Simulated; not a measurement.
Consider CH$_{4}$BrNSi (SMILES C=N[SiH2]Br).

```yaml
atoms:
  - { symbol: C, position_ang: [-0.1834, 1.5243, 0.0653] }
  - { symbol: N, position_ang: [-0.4146, 0.4265, 0.6370] }
  - { symbol: Si, position_ang: [0.2391, -1.0796, 0.0767] }
  - { symbol: Br, position_ang: [-1.4456, -2.3557, -0.5804] }
  - { symbol: H, position_ang: [0.4415, 1.6364, -0.8350] }
  - { symbol: H, position_ang: [-0.6149, 2.4511, 0.4596] }
  - { symbol: H, position_ang: [1.1542, -0.9089, -1.0848] }
  - { symbol: H, position_ang: [0.9158, -1.7510, 1.2058] }
```

Geometry: PBE0-D4/def2-TZVP.

Method: RKS PBE0-D4/def2-TZVPP.

### Predict the electron density and electron localisation function between the atoms.

C–N (1.26 Å): ρ is about 2.9 e/Å³ halfway; the ELF peaks at about 0.90 between the atoms: a multiple bond.
Si–N (1.73 Å): ρ is about 1.1 e/Å³ halfway; the ELF peaks at about 0.90 between the atoms: a polar covalent bond.
C–H (1.10 Å): ρ at the midpoint is about 2.1 e/Å³; the ELF climbs to about 1 towards the hydrogen, as it does in any bond to H (a covalent bond by its length).
Si–H (1.49 Å): ρ is about 0.82 e/Å³ halfway; the ELF climbs to about 1 towards the hydrogen.

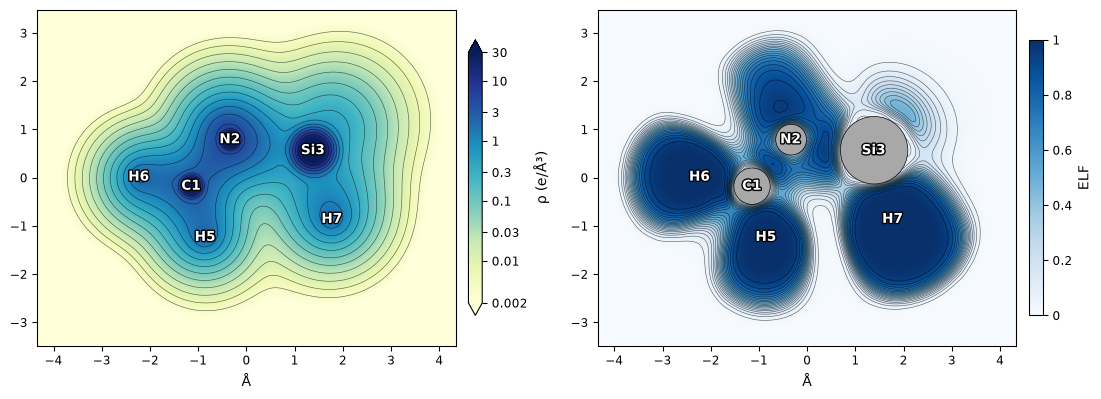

Computed electron density and electron localisation function on the plane of atoms C1, N2 and Si3, in this order. Grey discs cover the atomic cores in the ELF map. 

Run time: the PBE0-D4/def2-TZVPP single point behind this (8 atoms in its input) took 1.9 s (wall time) on 4 threads of Arm Neoverse V2. Command: `dft run in.yaml --threads 4 --pin off --events-out ev --progress --plain --max-ram 10444MiB`. The host was shared, so the time is rough. The program was a development build.
